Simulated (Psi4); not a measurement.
# Run report: CF2, single-point calculation

The run: single-point calculation of CF2, SMILES F[C]F. Method and program: CCSD(T)/6-31G, RHF (Psi4 1.11).

The geometry comes from this level: GFN2-xTB.

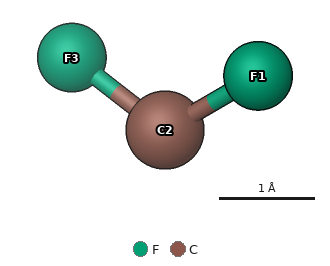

The structure (ball-and-stick view, seen at a tilt; atoms are numbered from 1 in the order of the input). Bond lengths as drawn: C–F 1.32 Å.

## Input file (calc.py)
```python
import psi4

psi4.set_memory('1600 MB')
psi4.set_num_threads(1)
psi4.core.set_output_file('output.dat', False)

with open('cf2.xyz') as f:
    atoms = ''.join(f.readlines()[2:])
m = psi4.geometry('0 1\n' + atoms + 'symmetry c1\nno_reorient\nno_com')

psi4.set_options({
    'puream': True,
    'e_convergence': 1e-09,
    'd_convergence': 1e-08,
    'scf_type': 'pk',
    'num_frozen_docc': 3,
})

energy_value, wavefunction = psi4.energy('ccsd(t)/6-31G', molecule=m, return_wfn=True)
print(f'total energy {energy_value:.8f} hartree = {energy_value * 27.211386:.5f} eV')
```

## File cf2.xyz
```
3
CF2
F      0.396940     1.032800     0.332770
C      0.326820    -0.272180     0.149730
F     -0.723760    -0.760620    -0.482500
```

Launched with:
```bash
python calc.py
```

## What the program printed
```
=> Loading Basis Set <=

    Name: 6-31G
    Role: ORBITAL
    Keyword: BASIS

         ---------------------------------------------------------
                                   SCF
                              RHF Reference
                        1 Threads,   1525 MiB Core
         ---------------------------------------------------------

  ==> Geometry <==

    Molecular point group: c1
    Full point group: C1

    Geometry (in Angstrom), charge = 0, multiplicity = 1:

       Center              X                  Y                   Z               Mass
    ------------   -----------------  -----------------  -----------------  -----------------
         F            0.396940000000     1.032800000000     0.332770000000    18.998403162730
         C            0.326820000000    -0.272180000000     0.149730000000    12.000000000000
         F           -0.723760000000    -0.760620000000    -0.482500000000    18.998403162730

  Running in c1 symmetry.

  Rotational constants: A =      3.85665  B =      0.34546  C =      0.31706 [cm^-1]
  Rotational constants: A = 115619.51752  B =  10356.70155  C =   9505.26096 [MHz]
  Nuclear repulsion =   62.216772508181066

  Charge       = 0
  Multiplicity = 1
  Electrons    = 24
  Nalpha       = 12
  Nbeta        = 12

  ==> Algorithm <==

  SCF Algorithm Type is PK.
  DIIS enabled.
  MOM disabled.
  Fractional occupation disabled.
  Guess Type is SAD.
  Energy threshold   = 1.00e-09
  Density threshold  = 1.00e-08
  Integral threshold = 1.00e-12

  ==> Primary Basis <==

  Basis Set: 6-31G
    Blend: 6-31G
    Number of shells: 15
    Number of basis functions: 27
    Number of Cartesian functions: 27
    Spherical Harmonics?: true
    Max angular momentum: 1

  ==> Integral Setup <==

  Using in-core PK algorithm.
   Calculation information:
      Number of atoms:                   3
      Number of AO shells:              15
      Number of primitives:             42
      Number of atomic orbitals:        27
      Number of basis functions:        27

      Integral cutoff                 1.00e-12
      Number of threads:                 1

  Performing in-core PK
  Using 143262 doubles for integral storage.
  We computed 7077 shell quartets total.
  Whereas there are 7260 unique shell quartets.

  ==> DiskJK: Disk-Based J/K Matrices <==

    J tasked:                  Yes
    K tasked:                  Yes
    wK tasked:                  No
    Memory [MiB]:             1144
    Schwarz Cutoff:          1E-12

  Minimum eigenvalue in the overlap matrix is 4.1695276866E-02.
  Reciprocal condition number of the overlap matrix is 1.3254737437E-02.
    Using symmetric orthogonalization.

  ==> Pre-Iterations <==

  SCF Guess: Superposition of Atomic Densities via on-the-fly atomic UHF (no occupation information).

   -------------------------
    Irrep   Nso     Nmo
   -------------------------
     A         27      27
   -------------------------
    Total      27      27
   -------------------------

  ==> Iterations <==

                        Total Energy        Delta E     RMS |[F,P]|

   @RHF iter SAD:  -235.91923704976938   -2.35919e+02   0.00000e+00
   @RHF iter   1:  -236.50970591263447   -5.90469e-01   1.10259e-02 DIIS/ADIIS
   @RHF iter   2:  -236.54701020159155   -3.73043e-02   5.98447e-03 DIIS/ADIIS
   @RHF iter   3:  -236.55638619494079   -9.37599e-03   1.37420e-03 DIIS/ADIIS
   @RHF iter   4:  -236.55708887449794   -7.02680e-04   2.78918e-04 DIIS/ADIIS
   @RHF iter   5:  -236.55715764546338   -6.87710e-05   7.90179e-05 DIIS
   @RHF iter   6:  -236.55716489933957   -7.25388e-06   1.92104e-05 DIIS
   @RHF iter   7:  -236.55716536854953   -4.69210e-07   3.58642e-06 DIIS
   @RHF iter   8:  -236.55716538646689   -1.79174e-08   8.56692e-07 DIIS
   @RHF iter   9:  -236.55716538696029   -4.93401e-10   3.92151e-07 DIIS
   @RHF iter  10:  -236.55716538704064   -8.03482e-11   5.31345e-08 DIIS
   @RHF iter  11:  -236.55716538704280   -2.16005e-12   8.07738e-09 DIIS
  Energy and wave function converged.

  ==> Post-Iterations <==

    Orbital Energies [Eh]
    ---------------------

    Doubly Occupied:

       1A    -26.393806     2A    -26.393699     3A    -11.492908
       4A     -1.751016     5A     -1.690742     6A     -0.957807
       7A     -0.825586     8A     -0.790334     9A     -0.775571
      10A     -0.709380    11A     -0.705175    12A     -0.455848

    Virtual:

      13A      0.073045    14A      0.307745    15A      0.372071
      16A      0.695134    17A      0.708274    18A      0.755375
      19A      0.764192    20A      1.438250    21A      1.452325
      22A      1.507618    23A      1.554782    24A      1.560711
      25A      1.656968    26A      2.279181    27A      2.318895

    Final Occupation by Irrep:
              A
    DOCC [    12 ]
    NA   [    12 ]
    NB   [    12 ]

  @RHF Final Energy:  -236.55716538704280

   => Energetics <=

    Nuclear Repulsion Energy =             62.2167725081810659
    One-Electron Energy =                -451.6641318859161629
    Two-Electron Energy =                 152.8901939906922962
    Total Energy =                       -236.5571653870428008

Computation Completed

Properties will be evaluated at   0.000000,   0.000000,   0.000000 [a0]

Properties computed using the SCF density matrix

 Multipole Moments:

 ------------------------------------------------------------------------------------
     Multipole            Electronic (a.u.)      Nuclear  (a.u.)        Total (a.u.)
 ------------------------------------------------------------------------------------

 L = 1.  Multiply by 2.5417464519 to convert [e a0] to [Debye]
 Dipole X            :          1.7069270           -1.8528009           -0.1458739
 Dipole Y            :         -1.4209062            1.5430370            0.1221307
 Dipole Z            :          0.7820865           -0.8488461           -0.0667596
 Magnitude           :                                                    0.2016233

 ------------------------------------------------------------------------------------

	total time  =          1 seconds =       0.02 minutes
 MINTS: Wrapper to libmints.

   Calculation information:
      Number of threads:                 1
      Number of atoms:                   3
      Number of AO shells:              15
      Number of SO shells:              15
      Number of primitives:             42
      Number of atomic orbitals:        27
      Number of basis functions:        27

      Number of irreps:                  1
      Integral cutoff                 1.00e-12
      Number of functions per irrep: [  27 ]

 OEINTS: Overlap, kinetic, potential, dipole, and quadrupole integrals
         stored in file 35.

      Computing two-electron integrals...done
      Computed 68227 non-zero two-electron integrals.
        Stored in file 33.

	Wfn Parameters:
	--------------------
	Wavefunction         = CCSD_T
	Number of irreps     = 1
	Number of MOs        = 27
	Number of active MOs = 24
	AO-Basis             = NONE
	Semicanonical        = false
	Reference            = RHF
	Print Level          = 1

	IRREP	# MOs	# FZDC	# DOCC	# SOCC	# VIRT	# FZVR
	-----	-----	------	------	------	------	------
	 A	   27	    3	    9	    0	    15	    0
	Transforming integrals...
	IWL integrals will be deleted.
	(OO|OO)...
	Presorting SO-basis two-electron integrals.
	Sorting File: SO Ints (nn|nn) nbuckets = 1
	Constructing frozen core operators
	Starting first half-transformation.
	Sorting half-transformed integrals.
	First half integral transformation complete.
	Starting second half-transformation.
	Two-electron integral transformation complete.
	(OO|OV)...
	Starting second half-transformation.
	Two-electron integral transformation complete.
	(OO|VV)...
	Starting second half-transformation.
	Two-electron integral transformation complete.
	(OV|OO)...
	Starting first half-transformation.
	Sorting half-transformed integrals.
	First half integral transformation complete.
	Starting second half-transformation.
	Two-electron integral transformation complete.
	(OV|OV)...
	Starting second half-transformation.
	Two-electron integral transformation complete.
	(OV|VV)...
	Starting second half-transformation.
	Two-electron integral transformation complete.
	(VV|OO)...
	Starting first half-transformation.
	Sorting half-transformed integrals.
	First half integral transformation complete.
	Starting second half-transformation.
	Two-electron integral transformation complete.
	(VV|OV)...
	Starting second half-transformation.
	Two-electron integral transformation complete.
	(VV|VV)...
	Starting second half-transformation.
	Two-electron integral transformation complete.
	Frozen core energy     =   -211.62529821582362

	Size of irrep 0 of <ab|cd> integrals:      0.051 (MW) /      0.405 (MB)
	Total:                                     0.051 (MW) /      0.405 (MB)

	Size of irrep 0 of <ia|bc> integrals:      0.030 (MW) /      0.243 (MB)
	Total:                                     0.030 (MW) /      0.243 (MB)

	Size of irrep 0 of tijab amplitudes:       0.018 (MW) /      0.146 (MB)
	Total:                                     0.018 (MW) /      0.146 (MB)

	Nuclear Rep. energy          =     62.21677250818107
	SCF energy                   =   -236.55716538704280
	One-electron energy          =   -156.97436262703548
	Two-electron energy          =     69.82572294763509
	Reference energy             =   -236.55716538704294

	total time  =          1 seconds =       0.02 minutes
            **************************
            *                        *
            *        CCENERGY        *
            *                        *
            **************************

    Nuclear Rep. energy (wfn)     =   62.216772508181066
    SCF energy          (wfn)     = -236.557165387042801
    Reference energy    (file100) = -236.557165387042943

    Input parameters:
    -----------------
    Wave function   =     CCSD_T
    Reference wfn   =     RHF
    Brueckner       =     No
    Memory (Mbytes) =     1600.0
    Maxiter         =     50
    R_Convergence   =     1.0e-07
    E_Convergence   =     1.0e-09
    Restart         =     Yes
    DIIS            =     Yes
    AO Basis        =     NONE
    ABCD            =     NEW
    Cache Level     =     2
    Cache Type      =     LOW
    Print Level     =     1
    Num. of threads =     1
    # Amps to Print =     10
    Print MP2 Amps? =     No
    Analyze T2 Amps =     No
    Print Pair Ener =     No
    Local CC        =     No
    SCS-MP2         =     False
    SCSN-MP2        =     False
    SCS-CCSD        =     False

MP2 correlation energy -0.3246268298756873
                Solving CC Amplitude Equations
                ------------------------------
  Iter             Energy              RMS        T1Diag      D1Diag    New D1Diag    D2Diag
  ----     ---------------------    ---------   ----------  ----------  ----------   --------
     0        -0.324626829875687    0.000e+00    0.000000    0.000000    0.000000    0.123832
     1        -0.313038154411950    8.229e-02    0.015452    0.054233    0.054233    0.140682
     2        -0.326317673639378    3.327e-02    0.015044    0.053057    0.053057    0.156006
     3        -0.331096388817832    1.722e-02    0.019116    0.067842    0.067842    0.173302
     4        -0.330835661500081    4.487e-03    0.019779    0.070020    0.070020    0.176645
     5        -0.330867866453820    1.737e-03    0.020020    0.070667    0.070667    0.178166
     6        -0.330888629568461    4.578e-04    0.020041    0.070634    0.070634    0.178513
     7        -0.330877638475436    1.548e-04    0.020024    0.070518    0.070518    0.178594
     8        -0.330880003493135    5.634e-05    0.020013    0.070464    0.070464    0.178632
     9        -0.330881048386411    1.934e-05    0.020010    0.070444    0.070444    0.178648
    10        -0.330880639373727    5.880e-06    0.020008    0.070438    0.070438    0.178651
    11        -0.330880781252233    1.867e-06    0.020008    0.070437    0.070437    0.178653
    12        -0.330880705534418    5.613e-07    0.020008    0.070437    0.070437    0.178653
    13        -0.330880732922633    2.067e-07    0.020008    0.070437    0.070437    0.178653
    14        -0.330880731538097    7.549e-08    0.020008    0.070437    0.070437    0.178653
    15        -0.330880734413735    3.014e-08    0.020008    0.070437    0.070437    0.178653
    16        -0.330880734759825    1.337e-08    0.020008    0.070437    0.070437    0.178653
    17        -0.330880734676602    5.841e-09    0.020008    0.070437    0.070437    0.178653

    Iterations converged.

    Largest TIA Amplitudes:
              5   0        -0.0696897516
              8   1         0.0300959213
              7   2        -0.0179125256
              4   1         0.0155397886
              2   1         0.0132434528
              3   2         0.0123203945
              5   4         0.0102265070
              2   3        -0.0092064571
              3   6         0.0069787425
              8  10        -0.0059005342

    Largest TIjAb Amplitudes:
      8   8   0   0        -0.1167632723
      8   8   2   2        -0.0563681936
      8   8   5   5        -0.0416196797
      2   8   0   0        -0.0392198817
      8   2   0   0        -0.0392198817
      5   5   0   0        -0.0388946865
      6   6   0   0        -0.0342089785
      7   7   1   1        -0.0274353345
      2   2   0   0        -0.0252259279
      6   7   0   1         0.0234447466

    SCF energy       (wfn)                    = -236.557165387042801
    Reference energy (file100)                = -236.557165387042943

    Opposite-spin MP2 correlation energy      =   -0.237763356081799
    Same-spin MP2 correlation energy          =   -0.086863473793889
    Singles MP2 correlation energy            =   -0.000000000000000
    MP2 correlation energy                    =   -0.324626829875687
      * MP2 total energy                      = -236.881792216918626

    Opposite-spin CCSD correlation energy     =   -0.258563501432567
    Same-spin CCSD correlation energy         =   -0.072317233244036
    Singles CCSD correlation energy           =    0.000000000000000
    CCSD correlation energy                   =   -0.330880734676602
      * CCSD total energy                     = -236.888046121719555

            **************************
            *                        *
            *        CCTRIPLES       *
            *                        *
            **************************

    Wave function   =    CCSD_T
    Reference wfn   =      RHF

    Nuclear Rep. energy (wfn)                =   62.216772508181066
    SCF energy          (wfn)                = -236.557165387042801
    Reference energy    (file100)            = -236.557165387042943
    CCSD energy         (file100)            =   -0.330880734676602
    Total CCSD energy   (file100)            = -236.888046121719555

    Number of ijk index combinations:              165
    Approx. words needed per explicit thread:           13500
    Number of threads for explicit ijk threading:    1

    MKL num_threads set to 1 for explicit threading.

    (T) energy                                =   -0.009149349360297
      * CCSD(T) total energy                  = -236.897195471079840
```

## Standard output
```
total energy -236.89719547 hartree = -6446.30103 eV
```

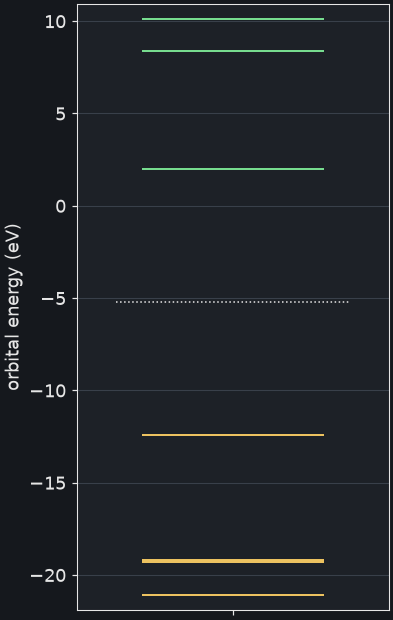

Orbital energies near the frontier (SCF reference); the dotted line parts filled from empty levels, and levels within 0.02 eV of each other stand side by side. Highest filled −12.40 eV, lowest empty 1.99 eV, 14.39 eV apart.

## Key numbers

| quantity | value |
| --- | --- |
| outcome | converged |
| total energy | −236.897195 hartree |
| SCF energy | −236.557165 hartree |
| MP2 energy | −236.881792 hartree |
| CCSD energy | −236.888046 hartree |
| correlation energy | −0.340030 hartree |
| (T) correction | −0.009149 hartree |
| basis functions | 27 |
| T1 diagnostic | 0.020 |
| HOMO of the SCF reference | −12.40 eV |
| LUMO of the SCF reference | 1.99 eV |
| hardware | 1 thread of Intel Xeon (Granite Rapids), 64 GiB of memory available, shared host |
| wall time | 5.7 s (CPU time 2 s; the host was busy) |
| peak memory | 0.18 GiB |

## Remarks

The record of the run, not the program, notes: large T1.
